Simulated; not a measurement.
```yaml
atoms:
  - { symbol: C, position_ang: [0.0000, 0.0000, -0.4597] }
  - { symbol: B, position_ang: [0.0000, 0.0000, 1.0009] }
  - { symbol: F, position_ang: [0.0000, 0.0000, 2.2484] }
  - { symbol: Ga, position_ang: [0.0000, 0.0000, -2.7896] }
```

Geometry: PBE0-D3(BJ)/def2-SVP.

Level of theory: isolated molecule in a Gaussian basis; Kohn-Sham density functional theory, functional PBE0.

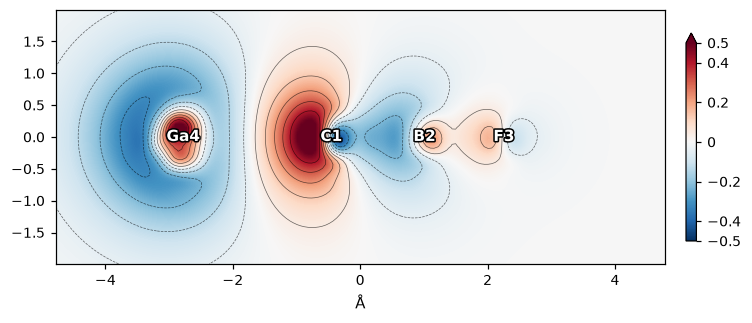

CBFGa (SMILES F/B=[C+]\[Ga]) (charge +1, triplet). The HOMO (α) on a plane that holds the molecular axis (values in Å⁻³ᐟ²; the overall sign is arbitrary).

Q: Where does this orbital lie, and at what energy?

A: It lies mainly on Ga4 (about 75 %) and C1 (about 20 %); it is of σ type. Its energy is −12.98 eV.

Run time: the run behind this (4 atoms in its input) took 46 s on one thread of Arm Neoverse N1. The host was shared with other jobs. The program was a development build.
